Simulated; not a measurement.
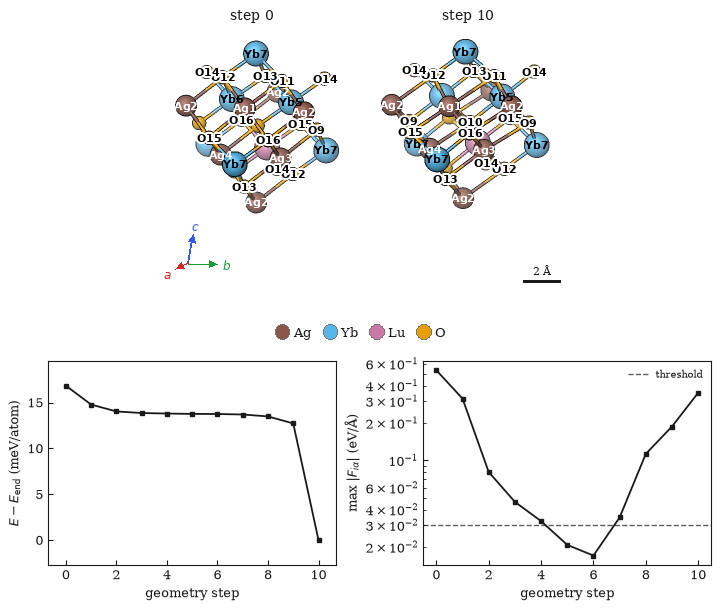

First and last geometry of a relaxation of crystalline Yb$_{3}$LuAg$_{4}$O$_{8}$ (a generated structure, set up in P1), with the history of the run. The picture is a ball-and-stick view of the atoms within 5.0 Å of the atom that moves most (axes of the larger cell on standard axes (2 times the calculation's cell)), seen slightly off an axis.

Method: DFT PBEsol+U, scalar-relativistic, plane waves, PAW.

Input
```yaml
crystal:
  lattice:
    - [-3.3840302838, -1.9537707953, 5.4153806422]
    - [3.3840302838, -1.9537707953, 5.4153806422]
    - [0.0, 3.9075415906, 5.4153806422]
  atoms:
    - { symbol: Ag, position: [0.4940404142, 0.4981006176, 0.5083566786] }
    - { symbol: Ag, position: [-0.0038821997, -0.0003087774, 0.5030324456] }
    - { symbol: Ag, position: [0.0043149698, 0.4999651618, -0.0074435836] }
    - { symbol: Ag, position: [0.4950259535, 0.0122761501, -0.0040220202] }
    - { symbol: Yb, position: [0.0004009965, 0.5004122143, 0.4999064491], spin: 1.0 }
    - { symbol: Yb, position: [0.4989663939, 0.0037502149, 0.49931469], spin: 1.0 }
    - { symbol: Yb, position: [0.501142204, 0.5017007242, 0.0025003572], spin: 1.0 }
    - { symbol: Lu, position: [-0.001378458, -0.0018193259, 0.0002409599] }
    - { symbol: O, position: [0.2718656655, 0.2642758096, 0.262679368] }
    - { symbol: O, position: [0.7652119225, 0.7623829179, 0.2695284052] }
    - { symbol: O, position: [0.7705999525, 0.2632499561, 0.7643451001] }
    - { symbol: O, position: [0.2662304589, 0.7653691689, 0.7693563484] }
    - { symbol: O, position: [0.7350742977, 0.7389057711, 0.7276474517] }
    - { symbol: O, position: [0.2334181027, 0.2288100589, 0.7349983654] }
    - { symbol: O, position: [0.2320120886, 0.7326430284, 0.232332642] }
    - { symbol: O, position: [0.7287612767, 0.229413911, 0.2412950478] }
basis:
  ecutwfc: 420
kpoints:
  mp_grid: { grid: [3, 3, 3] }
hamiltonian:
  xc: pbesol
  hubbard: { sites: [{ species: Yb, l: f, u_eff: 6.0 }] }
scf:
  occupations: { method: gaussian, width: 0.02 }
  lower_state_search: "off"
output:
  forces: true
  stress: true
  eigenvalues: true
  populations: true
  hubbard: { sites: [{ species: Yb, l: f }] }
  write_density: true
  write_potential: true
  elf: true
  volumetric_format: npy
magnetization:
  spin_polarized: true
relax:
  adjacent_minimum: "off"
  f_tol: 0.03
  max_steps: 45
  cell: { stress_tol: 0.2 }
checkpoint:
  read: start.run
  write: ck
  compress: false
  write_wavefunctions: false
  write_every: 100000
```

Run as
```bash
dft run input.yaml --threads 8 --pin off --max-ram 14336MiB --backend cpu --events-out ev --progress --plain --runs-dir out
```

### Did the run converge, and what did it change?

The run was cut off at its time limit before the relaxation converged, so the last structure is only a point on the way. The largest moves relative to the cell, 0.23 Å, are those of Ag4 and O10. O10 goes along [−2 3 −2]. By element the largest moves are O 0.23 Å, Ag 0.23 Å, Yb 0.16 Å, Lu 0.07 Å. Cell: a 11.514 → 11.873 Å (+3.1 %), b unchanged at 6.768 Å, c 6.678 → 6.576 Å (−1.5 %), α 90.0° → 83.0°, β 124.3° → 124.0°, γ 90.0° → 96.8°. Volume +1.0 %. Near-neighbour distances that change, for instance: Ag1–O11 2.537 → 2.989 Å, Ag4–O14 2.497 → 2.886 Å, Ag3–O9 2.561 → 2.925 Å, Ag3–O10 2.569 → 2.217 Å. Among the angles between lasting bonds that change: Ag3–O10–Yb6 170.0° → 153.2°, Ag4–O13–Yb5 169.9° → 157.0°, Ag4–O13–Yb6 87.5° → 98.2°. Over 10 geometry steps the energy falls by 16.8 meV per atom. Largest force component: 0.53 eV/Å at the start, 0.35 eV/Å at the end. Pressure: −0.17 GPa at the start and 0.35 GPa at the end.

Run time: the PBEsol+U cell relaxation behind this (16 atoms in its input) was stopped at its time limit after 12 min of wall time on 8 threads of Arm Neoverse V1, with a peak memory of 2 GiB. The host was shared, so the time is rough. The program was a development build.
